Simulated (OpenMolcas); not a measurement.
Run report: Si2H3F3, excited-state calculation (part 1 of 2)

The run: excited-state calculation of Si2H3F3. Method and program: MC-PDFT (ftrevPBE)/ANO-L-VDZP (OpenMolcas 26.06).

The geometry comes from this level: PBE0-D4/def2-TZVP.

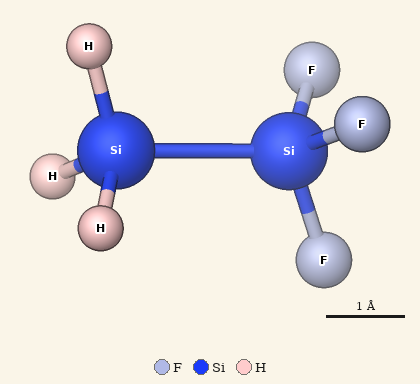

Fig. 1: The input geometry (ball-and-stick view, seen at a tilt).

Input file:
```
>>> EXPORT MOLCAS_PRINT=2
&GATEWAY
Coord
mol.xyz
Basis
ANO-L-VDZP
Group
NoSym
RICD
&SEWARD
&RASSCF
FileOrb
$CurrDir/step2.RasOrb
Spin
1
Nactel
6 0 0
Inactive
26
Ras2
5
CIRoot
3 3 1
OrbListing
Nothing
OrbAppear
Compact
&MCPDFT
KSDFT
FT:revPBE
```

File mol.xyz:
```
8

F      1.310500    -1.060500     1.504800
Si     0.534400    -0.990500     0.128500
F     -0.479300    -2.204500     0.107900
F      1.595600    -1.255900    -1.013900
Si    -0.550700     1.050400    -0.152600
H     -1.525600     1.227900     0.951900
H      0.460600     2.135800    -0.122800
H     -1.253300     1.040400    -1.459500
```

Run on 1 thread of AMD EPYC (Zen 3), 176 GiB of memory available, shared host.

Launch command:
```bash
export MOLCAS_MEM=1860
pymolcas step8.inp > step8.log
```

The program's output:
```
--- Start Module: gateway ---

                                              &GATEWAY

                       available to each process: 1.9 GB of memory, 1 thread

++    Symmetry information:
      ---------------------

                    Character Table for C1

                             E
                    a        1  x, y, xy, Rz, z, xz, Ry, yz, Rx, I
--

++    Basis set information:
      ----------------------

      Basis set label: F.ANO-L...3S2P1D.

      Electronic valence basis set:
      ------------------
      Associated Effective Charge   9.000000 au
      Associated Actual Charge      9.000000 au
      Nuclear Model: Point charge

      Shell  nPrim  nBasis  Cartesian Spherical Contaminant
         s      14       3        X
         p       9       2        X
         d       4       1                 X

      Basis set label: SI.ANO-L...4S3P1D.

      Electronic valence basis set:
      ------------------
      Associated Effective Charge  14.000000 au
      Associated Actual Charge     14.000000 au
      Nuclear Model: Point charge

      Shell  nPrim  nBasis  Cartesian Spherical Contaminant
         s      17       4        X
         p      12       3        X
         d       5       1                 X

      Basis set label: F.ANO-L...3S2P1D.

      Electronic valence basis set:
      ------------------
      Associated Effective Charge   9.000000 au
      Associated Actual Charge      9.000000 au
      Nuclear Model: Point charge

      Shell  nPrim  nBasis  Cartesian Spherical Contaminant
         s      14       3        X
         p       9       2        X
         d       4       1                 X

      Basis set label: SI.ANO-L...4S3P1D.

      Electronic valence basis set:
      ------------------
      Associated Effective Charge  14.000000 au
      Associated Actual Charge     14.000000 au
      Nuclear Model: Point charge

      Shell  nPrim  nBasis  Cartesian Spherical Contaminant
         s      17       4        X
         p      12       3        X
         d       5       1                 X

      Basis set label: H.ANO-L...2S1P.

      Electronic valence basis set:
      ------------------
      Associated Effective Charge   1.000000 au
      Associated Actual Charge      1.000000 au
      Nuclear Model: Point charge

      Shell  nPrim  nBasis  Cartesian Spherical Contaminant
         s       8       2        X
         p       4       1        X
--

++    Molecular structure info:
      -------------------------

                    ************************************************
                    **** Cartesian Coordinates / bohr, angstrom ****
                    ************************************************

     Center  Label                x              y              z                     x              y              z
        1      F1               2.476486      -2.004055       2.843660              1.310500      -1.060500       1.504800
        2      SI2              1.009870      -1.871774       0.242830              0.534400      -0.990500       0.128500
        3      F3              -0.905746      -4.165901       0.203901             -0.479300      -2.204500       0.107900
        4      F4               3.015247      -2.373307      -1.915993              1.595600      -1.255900      -1.013900
        5      SI5             -1.040672       1.984968      -0.288372             -0.550700       1.050400      -0.152600
        6      H6              -2.882966       2.320395       1.798830             -1.525600       1.227900       0.951900
        7      H7               0.870408       4.036077      -0.232058              0.460600       2.135800      -0.122800
        8      H8              -2.368394       1.966071      -2.758055             -1.253300       1.040400      -1.459500

                    ***************************************
                    *    InterNuclear Distances / bohr    *
                    ***************************************

               1 F1            2 SI2           3 F3            4 F4            5 SI5           6 H6
    1 F1       0.000000
    2 SI2      2.988776        0.000000
    3 F3       4.804310        2.989000        0.000000
    4 F4       4.804259        2.988911        4.804324        0.000000
    5 SI5      6.171898        4.400154        6.172012        6.172050        0.000000
    6 H6       6.965361        5.928708        6.966006        8.403551        2.804099        0.000000
    7 H7       6.965825        5.928547        8.403406        6.965355        2.804005        4.599553
    8 H8       8.403212        5.928493        6.965171        6.965835        2.804021        4.599515

               7 H7            8 H8
    7 H7       0.000000
    8 H8       4.599502        0.000000

                    *******************************************
                    *    InterNuclear Distances / angstrom    *
                    *******************************************

               1 F1            2 SI2           3 F3            4 F4            5 SI5           6 H6
    1 F1       0.000000
    2 SI2      1.581592        0.000000
    3 F3       2.542332        1.581710        0.000000
    4 F4       2.542305        1.581664        2.542339        0.000000
    5 SI5      3.266028        2.328461        3.266088        3.266108        0.000000
    6 H6       3.685910        3.137337        3.686251        4.446968        1.483865        0.000000
    7 H7       3.686156        3.137252        4.446891        3.685907        1.483816        2.433979
    8 H8       4.446788        3.137223        3.685810        3.686161        1.483824        2.433958

               7 H7            8 H8
    7 H7       0.000000
    8 H8       2.433952        0.000000

                    **************************************
                    *    Valence Bond Angles / degree    *
                    **************************************
                          Atom centers                 Phi
                      1 F1       2 SI2      3 F3       106.97
                      1 F1       2 SI2      4 F4       106.97
                      3 F3       2 SI2      4 F4       106.97
                      6 H6       5 SI5      7 H7       110.20
                      6 H6       5 SI5      8 H8       110.20
                      7 H7       5 SI5      8 H8       110.20
--

            Nuclear Potential Energy            316.51651011 au

--- Stop Module: gateway /rc=_RC_ALL_IS_WELL_ ---
--- Module gateway spent 1 second ---

--- Start Module: seward ---

                                              &SEWARD

                       available to each process: 1.9 GB of memory, 1 thread

               SEWARD will generate:
                  Multipole Moment integrals up to order  2
                  Kinetic Energy integrals
                  Nuclear Attraction integrals (point charge)
                  One-Electron Hamiltonian integrals
                  Velocity integrals
                  Orbital angular momentum around (  0.7058  -1.2999   0.1640 )
                  Velocity quadrupole around (  0.7058  -1.2999   0.1640 )
                  RI decomposed two-electron repulsion integrals stored Cholesky style
                   - acCD auxiliary basis
                   - CD Threshold:   1.00E-04

                   Integrals are discarded if absolute value <: 1.00E-14
                   Integral cutoff threshold is set to       <: 1.00E-16

            Nuclear Potential Energy            316.51651011 au

      Basis set specifications :
      Symmetry species         a
      Basis functions           93

--- Stop Module: seward /rc=_RC_ALL_IS_WELL_ ---
--- Module seward spent 2 seconds ---

--- Start Module: rasscf ---

                                              &RASSCF

                       available to each process: 1.9 GB of memory, 1 thread

      Header of the ONEINT file:
      --------------------------

      OrdInt status: non-squared

      Cartesian coordinates in angstrom:
      -----------------------------------------------------
      No.  Label        X            Y            Z
      -----------------------------------------------------
       1   F1         1.31050000  -1.06050000   1.50480000
       2   SI2        0.53440000  -0.99050000   0.12850000
       3   F3        -0.47930000  -2.20450000   0.10790000
       4   F4         1.59560000  -1.25590000  -1.01390000
       5   SI5       -0.55070000   1.05040000  -0.15260000
       6   H6        -1.52560000   1.22790000   0.95190000
       7   H7         0.46060000   2.13580000  -0.12280000
       8   H8        -1.25330000   1.04040000  -1.45950000
      -----------------------------------------------------
      Nuclear repulsion energy =  316.51651011

++    Wave function specifications:
      -----------------------------

      Number of closed shell electrons          52
      Number of electrons in active shells       6
      Max number of holes in RAS1 space          0
      Max nr of electrons in RAS3 space          0
      Number of inactive orbitals               26
      Number of active orbitals                  5
      Number of secondary orbitals              62
      Spin quantum number                      0.0
      State symmetry                             1
--

++    Orbital specifications:
      -----------------------

      Symmetry species                           1
                                                 a
      Frozen orbitals                            0
      Inactive orbitals                         26
      Active orbitals                            5
      RAS1 orbitals                              0
      RAS2 orbitals                              5
      RAS3 orbitals                              0
      Secondary orbitals                        62
      Deleted orbitals                           0
      Number of basis functions                 93
--

++    CI expansion specifications:
      ----------------------------

      Number of CSFs                            50
      Number of spin combinations               55
      Number of determinants                   100
      Number of root(s) required                 3
      Root chosen for geometry opt.              3
      CI roots used                              1     2     3
      weights                                0.333 0.333 0.333
      highest root included in the CI            3
      max. size of the explicit Hamiltonian     50
--

++    Optimization specifications:
      ----------------------------

      RASSCF algorithm: LK RI/DF
      Maximum number of macro iterations       200
      Maximum number of SX iterations          100
      Threshold for RASSCF energy            1.000E-08
      Threshold for max MO rotation          1.000E-01
      Threshold for max BLB element          1.000E-04
      Level shift parameter                  5.000E-01
      Make Quasi-Newton update
--

      The MO-coefficients are taken from the file:
      step2.RasOrb
      Title: RASSCF average (pseudo-natural) orbitals

      Total molecular charge    0.00

      ************************************************************************************************************************
      *                                            Wave function control section                                             *
      ************************************************************************************************************************

                                         RASSCF iterations: Energy and convergence statistics
                                         ----------------------------------------------------

          iter iter root      energy       change     param      element    value   shift minimum  type update hh:mm:ss
 Nr of preliminary CI iterations:   1
        1   1    3    0  -878.01362271    0.00E+00  -9.55E-05   26  45 1 -5.05E-06   0.28   0.00    SX    NO    0:00:00
        2   1    3    0  -878.01362271   -1.28E-09  -5.44E-05   31  35 1  2.43E-06   0.28   0.00    SX    NO    0:00:00
        3   1    3    0  -878.01362271   -5.68E-10  -3.15E-05   31  35 1  2.24E-06   0.28   0.00    SX    NO    0:00:00
        4   1    3    0  -878.01362271   -3.07E-10  -1.85E-05   31  35 1  2.00E-06   0.28   0.00    SX    NO    0:00:00
      Convergence after  4 iterations
        5   1    3    0  -878.01362271   -1.91E-10  -1.85E-05   31  32 1  1.79E-06   0.28   0.00    SX    NO    0:00:00

      ************************************************************************************************************************
                                                      Wave function printout:
                       occupation of active orbitals, and spin coupling of open shells (u,d: Spin up or down)
      ************************************************************************************************************************

      Note: transformation to natural orbitals
      has been made, which may change the order of the CSFs.

      printout of CI-coefficients larger than  0.05 for root  1
      energy=    -878.246654
      conf/sym  11111     Coeff  Weight
             1  22200  -0.99480 0.98962

      printout of CI-coefficients larger than  0.05 for root  2
      energy=    -877.914851
      conf/sym  11111     Coeff  Weight
             2  22ud0  -0.21370 0.04567
             4  22u0d   0.90095 0.81170
             7  2u2d0  -0.29359 0.08620
             9  2u20d  -0.20353 0.04142
            18  u2dud  -0.06451 0.00416

      printout of CI-coefficients larger than  0.05 for root  3
      energy=    -877.879363
      conf/sym  11111     Coeff  Weight
             2  22ud0   0.64265 0.41300
             3  22020   0.10062 0.01012
             4  22u0d   0.27743 0.07697
             7  2u2d0  -0.07540 0.00568
             9  2u20d   0.66543 0.44279
            10  2udud  -0.07565 0.00572
            11  2uudd  -0.13737 0.01887
            26  20202   0.12563 0.01578

      Natural orbitals and occupation numbers for root  1
      sym 1:   1.998053   1.994781   1.989077   0.007405   0.010684

      Natural orbitals and occupation numbers for root  2
      sym 1:   1.990234   1.885535   1.112576   0.119209   0.892447

      Natural orbitals and occupation numbers for root  3
      sym 1:   1.994537   1.597188   1.354009   0.385237   0.669029

      ************************************************************************************************************************
      *                                                    Final results                                                     *
      ************************************************************************************************************************

++    Final optimization conditions:
      ------------------------------

      Average CI energy                            -878.01362271
      RASSCF energy for state  3                   -877.87936289
      Super-CI energy                                -0.00000000
      RASSCF energy change                           -0.00000000
      Max change in MO coefficients              -1.607E-05
      Max non-diagonal density matrix element    -1.850E-05
      Maximum BLB matrix element                  1.786E-06
      (orbital pair  31,  32 in symmetry   1)
      Norm of electronic gradient            4.871E-02
--

      Final state energy(ies):
      ------------------------

::    RASSCF root number  1 Total energy:   -878.24665443
::    RASSCF root number  2 Total energy:   -877.91485082
::    RASSCF root number  3 Total energy:   -877.87936289
      Von Neumann Entropy (Root   1) =  0.08325

      Mulliken population analysis for root number:  1
      -----------------------------------------------

++    Molecular charges:
      ------------------

      Mulliken charges per centre
      ---------------------------

                F1      SI2     F3      F4      SI5     H6      H7      H8
      Total    9.5063 12.5632  9.5064  9.5018 13.9315  1.0038  0.9935  0.9935

      N-E     -0.5063  1.4368 -0.5064 -0.5018  0.0685 -0.0038  0.0065  0.0065

      Total electronic charge=   58.000000

      Total            charge=   -0.000000
--

      Expectation values of various properties for root number:  1
      -----------------------------------------------------------

++    Molecular properties:
      ---------------------
```

The OpenMolcas run behind this (8 atoms in its input) took 13 s (wall time) on one thread of AMD EPYC 7R43 (Zen 3). The machine was shared, so the time is rough.
